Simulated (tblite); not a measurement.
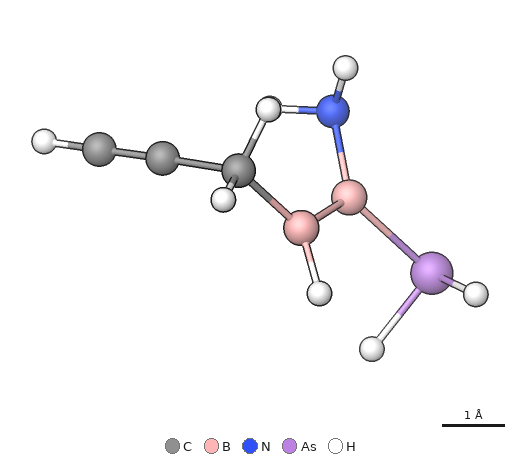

Starting structure of C3H8AsB2N. A ball-and-stick model, seen from a free direction.

Computed with GFN2-xTB geometry optimisation, gas phase (tblite 0.8.0).

```xyz
15

C     2.4730    1.3551   -1.1056
C     1.9351    0.3259   -0.7913
C     1.3123   -0.9428   -0.3878
B     0.1487   -0.6625    0.6642
B    -1.2758    0.0926    0.2638
N    -1.5196    0.5966   -1.1635
As   -2.7329    0.3350    1.6579
H     2.9303    2.2727   -1.3840
H     2.0730   -1.6069    0.0622
H     0.8753   -1.4377   -1.2837
H     0.2612   -1.1004    1.7661
H    -1.3980   -0.2168   -1.8067
H    -0.7696    1.2910   -1.3720
H    -1.7070    0.8510    2.7220
H    -2.6105   -1.1449    2.1364
```

Question: Where does the relaxation end?

Answer: The energy falls by 39.9 kcal/mol in 213 geometry steps. The largest move after the best rigid fit is that of H11, 2.11 Å. By element the largest moves are H 2.11 Å, As 1.13 Å, B 1.01 Å, C 0.77 Å, N 0.42 Å. Near-neighbour distances that change, for instance: B5–N6 1.533 → 1.382 Å, As7–H14 1.566 → 1.504 Å, As7–H15 1.560 → 1.508 Å, B4–B5 1.661 → 1.609 Å. Among the angles between lasting bonds that change: B5–N6–H12 107.4° → 123.9°, B4–B5–N6 120.7° → 137.0°, B4–B5–As7 120.3° → 107.0°. Among other motions, groups turn about B4–B5 by about 85°, C3–B4 by about 65°, B5–As7 by about 35°.

The structure at the end:

```xyz
15

C     2.1046    1.4226   -0.4275
C     1.7793    0.2901   -0.2123
C     1.3535   -1.0647    0.0599
B    -0.2250   -1.3103   -0.0180
B    -1.2645   -0.1048   -0.2549
N    -1.8856    0.4964   -1.3336
As   -1.6697    0.7230    1.6120
H     2.4098    2.4083   -0.6165
H     1.7365   -1.3548    1.0450
H     1.8403   -1.7333   -0.6600
H    -0.5566   -2.3950    0.3137
H    -1.7426    0.2170   -2.2912
H    -2.5113    1.2863   -1.2622
H    -0.3779    1.4930    1.6159
H    -0.9953   -0.3659    2.4076
```

After the run, drawn alike:

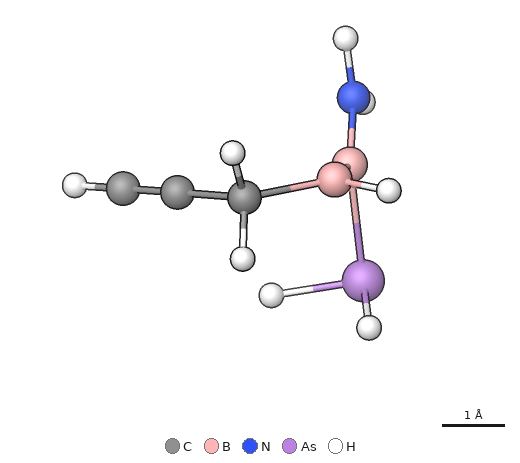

The GFN2-xTB geometry optimisation behind this (15 atoms in its input) needed 2.2 s (wall time) on one thread of Arm Neoverse N1, with a peak memory of 0.18 GiB. The host was shared, so the time is rough.
